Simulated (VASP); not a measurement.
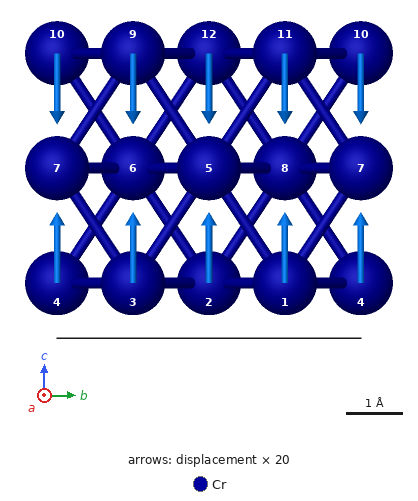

This is a relaxation of a slab of composition Cr. The starting structure is drawn; blue arrows show the displacements, 20 times their true length.

A ball-and-stick model of the 2 × 1 repeat of the cell, outlined in the plane, without the vacuum, seen along the a axis.

The run lets the atoms move in a fixed cell.

Computed with Kohn-Sham DFT of a periodic cell, PBE, VASP PAW PBE potentials, recommended (VASP 6.6.1).

Input
```
SYSTEM = Cr
  PREC = Accurate
  ENCUT = 240
  EDIFF = 1E-7
  ISMEAR = 1
  SIGMA = 0.1
  LREAL = .FALSE.
  LASPH = .TRUE.
  NELM = 120
  ALGO = Normal
  ISIF = 2
  LWAVE = .FALSE.
  LCHARG = .FALSE.
  LDIPOL = .TRUE.
  IDIPOL = 3
  DIPOL = 0.5 0.5 0.500
  GGA = PE
  IBRION = 2
  NSW = 90
  EDIFFG = -0.02
  KPAR = 4
```

Run as
```bash
cat potpaw_PBE.64/Cr_pv/POTCAR > POTCAR
mpirun -np 4 vasp_std > vasp.out
```

### Describe the change and its energy.

The largest moves, 0.065 Å, are those of 8 atoms (Cr1, Cr2, Cr3, Cr4 and others). Cr9 goes along the normal (−c). The cell stays as it was. Some distances before and after: Cr1–Cr5 2.497 → 2.444 Å. The energy falls by 82.5 meV per cell of the calculation in 3 geometry steps. Largest force component: 0.31 eV/Å at the start, 0.0017 eV/Å at the end.

Limits of the set-up: an element that often carries a moment was run without spin polarisation.

The PBE relaxation behind this (12 atoms in its input) took 3.9 min of wall time on 4 MPI ranks of Intel Xeon 6975P-C (Granite Rapids). The host was shared, so the time is rough.
